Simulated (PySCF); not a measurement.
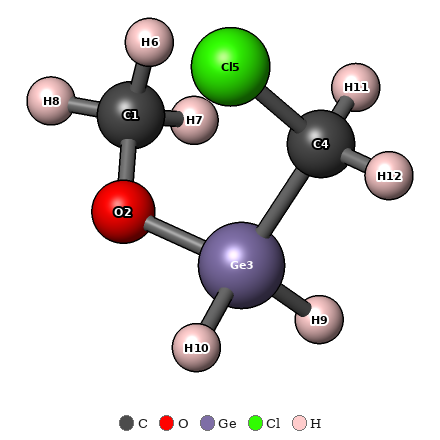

C₂H₇ClGeO, SMILES C[O][GeH2][CH2]Cl, singlet. Vertical core-electron binding energies by ΔSCF (SCAN, def2-TZVP on the ionised atom, pcseg-1 elsewhere, spin-free X2C; PySCF, at a PBE0-D3(BJ)/def2-SVP geometry (no frequency check)), gas phase, against the vacuum level. One atom of each kind was ionised; within a panel, areas follow the number of like atoms and 2j + 1 (2p levels are split by first-order spin-orbit coupling, an approximation), each panel is scaled alone, Gaussians of 0.6 eV full width. Only the regions named are shown. Lines closer than the width merge in the curve.

### Predict the Cl 2p and C 1s photoelectron lines.

```tsv
level	atoms	binding energy (eV)
Cl 2p1/2	Cl5	208.2
Cl 2p3/2	Cl5	206.6
C 1s	C1	292.6
C 1s	C4	292.4
```

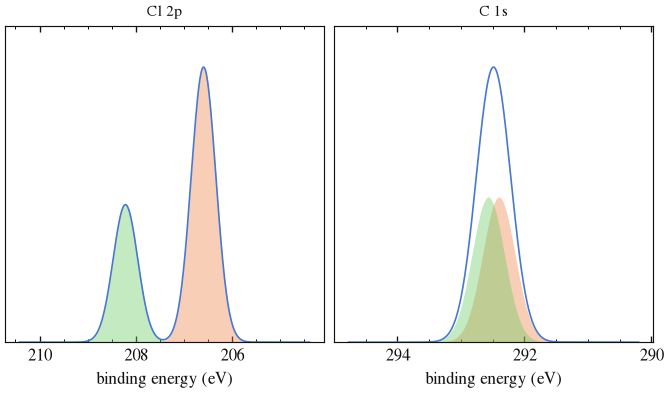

Note: one conformer of a flexible molecule.

The PySCF run behind this (12 atoms in its input) took 28 s of wall time on one thread of Arm Neoverse V1, with a peak memory of 0.48 GiB. The host was shared with other jobs.
